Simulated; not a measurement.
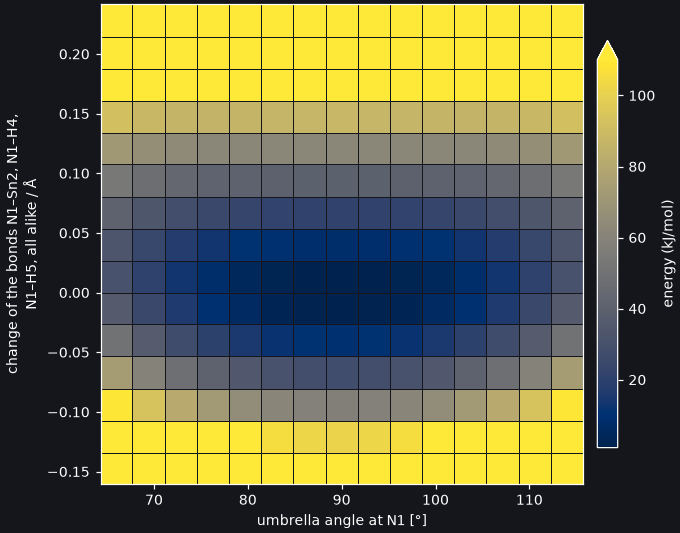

Energy landscape of FH₂NSn, SMILES [NH2][Sn][F]. 
- First axis: umbrella angle at N1 (between each of its bonds and their common axis; 90 is planar). Second axis: change of the bonds N1–Sn2, N1–H4, N1–H5, all alike.
- Nothing is relaxed (all other coordinates rigid).
- The grid has 15 × 15 points; 120 points were computed and 105 follow by symmetry.
- Points are written as (first, second).
- All energies are given in kJ/mol relative to the relaxed molecule at the same level.
- All numbers below come from RKS CAM-B3LYP-D4/def2-TZVP.

The picture shows one coloured cell a grid point, one colour for all values above the top of the scale. 

### Where are the wells?

The lowest grid point is at (90.0°, 0.013 Å), 0.9 kJ/mol from the relaxed molecule at the same level. No other kind of well shows on this grid. The highest grid point, (66.0°, −0.147 Å), lies 221 kJ/mol above the lowest. Round the minimum the two coordinates are nearly uncoupled.

Grid values (kJ/mol):

| second ↓, first → | 66.0 | 69.4 | 72.9 | 76.3 | 79.7 | 83.1 | 86.6 | 90.0 | 93.4 | 96.9 | 100.3 | 103.7 | 107.1 | 110.6 | 114.0 |
| --- | --- | --- | --- | --- | --- | --- | --- | --- | --- | --- | --- | --- | --- | --- | --- |
| 0.228 | 172 | 172 | 173 | 175 | 178 | 180 | 182 | 182 | 182 | 180 | 178 | 175 | 173 | 172 | 172 |
| 0.201 | 143 | 142 | 142 | 143 | 145 | 147 | 148 | 148 | 148 | 147 | 145 | 143 | 142 | 142 | 143 |
| 0.174 | 116 | 114 | 113 | 113 | 114 | 116 | 116 | 117 | 116 | 116 | 114 | 113 | 113 | 114 | 116 |
| 0.147 | 92 | 88 | 86 | 86 | 86 | 87 | 87 | 88 | 87 | 87 | 86 | 86 | 86 | 88 | 92 |
| 0.121 | 71 | 66 | 64 | 62 | 62 | 62 | 62 | 62 | 62 | 62 | 62 | 62 | 64 | 66 | 71 |
| 0.094 | 54 | 48 | 43 | 41 | 40 | 40 | 40 | 40 | 40 | 40 | 40 | 41 | 43 | 48 | 54 |
| 0.067 | 40 | 33 | 28 | 25 | 23 | 22 | 21 | 21 | 21 | 22 | 23 | 25 | 28 | 33 | 40 |
| 0.040 | 32 | 24 | 17 | 13 | 11 | 9 | 8 | 8 | 8 | 9 | 11 | 13 | 17 | 24 | 32 |
| 0.013 | 31 | 21 | 13 | 8 | 5 | 2 | 1 | 1 | 1 | 2 | 5 | 8 | 13 | 21 | 31 |
| −0.013 | 36 | 24 | 16 | 10 | 6 | 3 | 1 | 1 | 1 | 3 | 6 | 10 | 16 | 24 | 36 |
| −0.040 | 50 | 37 | 27 | 20 | 15 | 12 | 10 | 9 | 10 | 12 | 15 | 20 | 27 | 37 | 50 |
| −0.067 | 74 | 59 | 48 | 40 | 34 | 31 | 28 | 28 | 28 | 31 | 34 | 40 | 48 | 59 | 74 |
| −0.094 | 109 | 94 | 81 | 72 | 66 | 61 | 59 | 58 | 59 | 61 | 66 | 72 | 81 | 94 | 109 |
| −0.121 | 159 | 142 | 128 | 118 | 110 | 105 | 103 | 102 | 103 | 105 | 110 | 118 | 128 | 142 | 159 |
| −0.147 | 222 | 203 | 188 | 177 | 169 | 163 | 160 | 159 | 160 | 163 | 169 | 177 | 188 | 203 | 222 |

Each point was launched as `dft run input.yaml --threads 1 --pin off --max-ram 2560MiB --backend cpu --events-out ev --progress --plain --runs-dir out`. Time for the 120 points that were run: 15 min on 1 thread of Arm Neoverse N1, with other jobs on the host.
